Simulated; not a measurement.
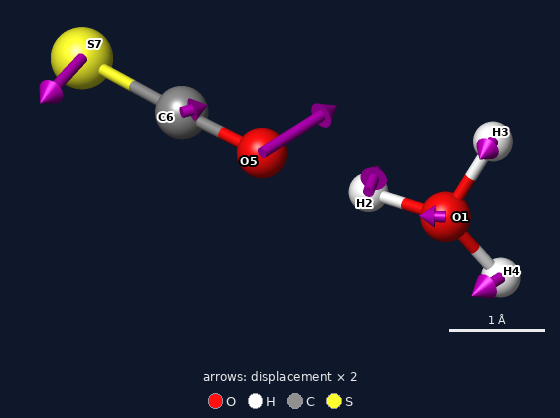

This is a relaxation of CH₃O₂S (charge +1) (coarse preliminary run). The starting structure is drawn; purple arrows show the displacements, magnified 2 times. The two geometries are superimposed by the best rigid fit.

The picture is a ball-and-stick view, seen from a free direction.

Method: RKS PBE-D4/def2-SVP. Settings: force threshold 0.03 eV/Å; at most 250 steps.

Q: What happened in the run?

A: The largest move after the best rigid fit is that of O5, 0.58 Å. By element the largest moves are O 0.58 Å, S 0.46 Å, H 0.25 Å, C 0.15 Å. Among the contacts that change: H2–O5 1.495 → 1.398 Å, O1–H2 1.037 → 1.072 Å, C6–S7 1.524 → 1.546 Å, O5–C6 1.181 → 1.198 Å. After 10 geometry steps the energy has fallen by 1.58 kcal/mol. The largest force component goes from 1.5 to 0.018 eV/Å.

Time and hardware: the run behind this (7 atoms in its input) took 6 s on 4 threads of Arm Neoverse V1. The host was shared, so the time is rough. The program was a development build.
